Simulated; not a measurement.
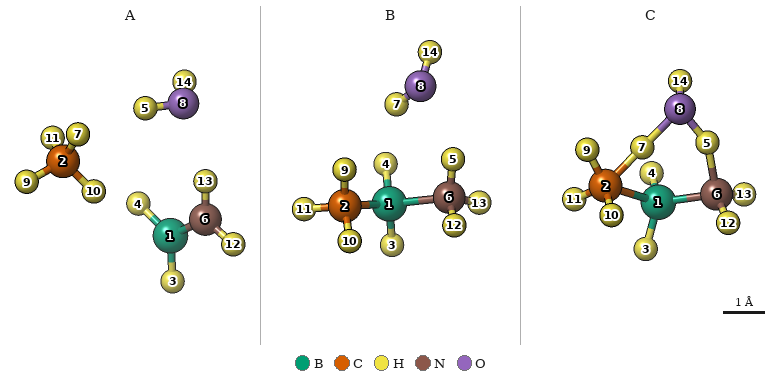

Three geometries of CH10BNO: a saddle point and the two minima that it joins, in shuffled order. The picture is a ball-and-stick view, seen at a tilt. Sticks join atoms that are closer than about 1.2 times the sum of their covalent radii (a little more with hydrogen).

Stationary points at PBE0-D4/def2-TZVP, single-point energies with wB97M-V (def2-TZVPP where no basis is named). The energies are electronic, without zero-point or thermal terms, and both ends are the minima reached downhill from the saddle, with any fragments still in contact.

Q: Which frame is the transition state, what reaction does it lead through, and what barrier is to be expected?

A: Frame C is the saddle point. Counted by bonded pieces, B holds CH₈BN + H₂O and A holds BH₄N + CH₄ + H₂O. From B over the saddle to A, bonds form: C2–H7 (2.93 → 1.31 → 1.09 Å), H5–O8 (1.98 → 1.12 → 0.96 Å). Bonds break: B1–C2 (1.61 → 1.84 → 4.20 Å), H5–N6 (1.02 → 1.39 → 3.28 Å), H7–O8 (0.97 → 1.36 → 3.16 Å). Bonds that stay but change much: B1–N6 (1.64 → 1.55 → 1.38 Å). The saddle has one imaginary mode, 1325i cm⁻¹. With wB97M-V the barrier is 46.0 kcal/mol from B and 52.0 kcal/mol from A, and A lies 6.1 kcal/mol below B.

Wall times with 14 atoms in the input: wB97M-V/def2-TZVPP (3 runs), 7 to 7.5 s each; PBE0-D4/def2-TZVP vibrational analysis (3 runs), 2.1 to 2.3 min each. They ran on 4 threads (processor not recorded). Each time covers all that its run computed. The program was a development build.
